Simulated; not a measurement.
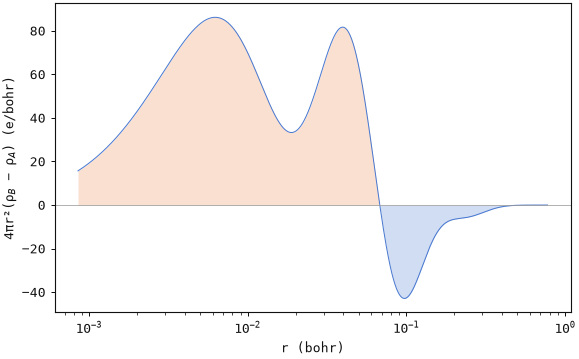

Two nuclei with the same 11 electrons, [Ne] 3s1, were computed: Pr⁴⁸⁺; U⁸¹⁺. Level of theory: Dirac Kohn-Sham, LDA (Slater exchange, Perdew-Wang correlation), spin-unpolarised, spherical densities, finite nucleus. Computed with the in-house radial solver.

The plot shows the radial density of run B less that of run A; on the logarithmic r axis, areas aren't charges.

Which run is A and which is B? Where does the charge move?

Answer. A is Pr⁴⁸⁺; B is U⁸¹⁺. B holds 3.6 electrons more than A where the difference is positive (most at r = 0.0062 bohr) and 3.6 electrons fewer where it is negative (most at r = 0.097 bohr), with no net change. The larger nuclear charge draws every shell in.

Cost: two timed runs behind this took 0.04 s of wall time each, on one thread (processor not recorded).
